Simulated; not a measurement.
# States layer by layer in eight layers of LiBr(001)

The density of states of eight layers of LiBr(001), projected onto the atoms of each layer (PBE, 8 × 8 k-points in the plane). Symbols along the top name the layers, the dashed line is the valence edge. The brightest or darkest 1 % of values share one colour.

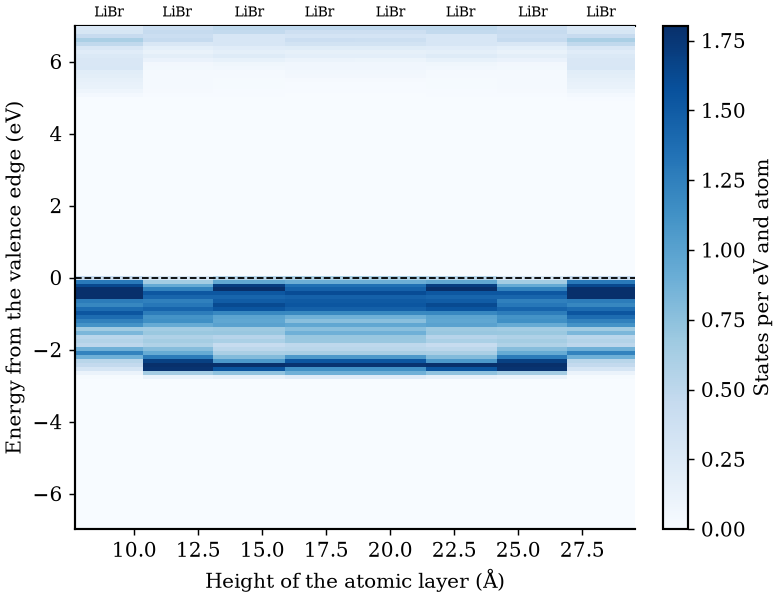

On this mesh of k-points the gap is 4.88 eV, and no layer has states in it.

Unless a measurement is named, the values are calculated.

Cost of the run (SCF and DOS, PBE, LiBr, 16 atoms, k-mesh 8×8×1, cutoff 420 eV): 7.5 s of wall time on 8 threads of Arm Neoverse V2, shared host.
